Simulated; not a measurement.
**Single-point calculation of H₂O (charge +1)**

The run: single-point calculation of H₂O, charge +1, multiplicity 2. Method and program: B3LYP/def2-TZVPP, UKS.

The geometry was optimised with B3LYP/def2-SVP.

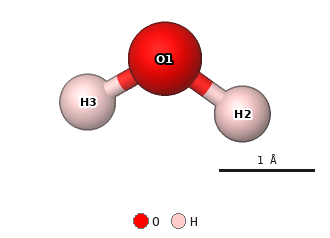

*The input geometry (ball-and-stick view, seen at an oblique angle; atoms are numbered from 1 in the order of the input).*

Bond lengths as drawn: H–O 1.01 Å.

## Input
```yaml
crystal:
  periodic: [false, false, false]
  atoms:
    - {symbol: O, position_ang: [-0.303744, 0.200907, -0.141083]}
    - {symbol: H, position_ang: [0.493414, 0.602365, 0.336060]}
    - {symbol: H, position_ang: [-0.189669, -0.803273, -0.194977]}
basis:
  gaussian: {orbitals: def2-TZVPP}
total_charge: 1
magnetization: {spin_polarized: true, initial_magnetization: 1}
hamiltonian: {xc: {name: B3LYP}}
```

Machine: 1 thread of Arm Neoverse V1, 24 GiB of memory available, shared host.

Launched with:
```bash
dft run job.yaml --threads 1 --pin off --max-ram 3480MiB --events-out events.jsonl --progress --plain --runs-dir runs
```

## The program's output
```
Functional definition: B3LYP
  name "B3LYP"
  parameter a0 = 0.2
  parameter ax = 0.72
  parameter ac = 0.81
  exchange = (1 - a0 - ax)*slater_x + ax*b88_x + a0*exact_x
  correlation = (1 - ac)*vwn_rpa_c + ac*lyp_c
269 factors; their error is unknown
mean field evaluation 1: about -2060.3549 eV, gradient 5.1e1 eV
mean field evaluation 2: about -2056.2012 eV, gradient 5.9e1 eV
mean field evaluation 4: about -2068.1515 eV, gradient 2.7e-1 eV
mean field evaluation 8: about -2068.1537 eV, gradient 4.0e-3 eV
mean field -2068.15368582 eV, -76.0032461088 hartree, gradient 5.3e-6 eV, S^2 0.752833; 0 other end points of the search recorded, 0 dependent functions left out
reference -2068.15378540 eV, -76.0032497684 hartree; 5, 4 occupied and 54, 55 virtual orbitals, 269 factors
Total energy: -2068.15378540 eV, -76.0032497684 hartree
```

## Key numbers

- outcome: converged
- total energy: −76.003250 hartree
- basis functions: 59
- ⟨S²⟩: 0.753
- SCF solution under orbital rotations: stable
- wall time: 0.58 s
- peak memory: 0.084 GiB
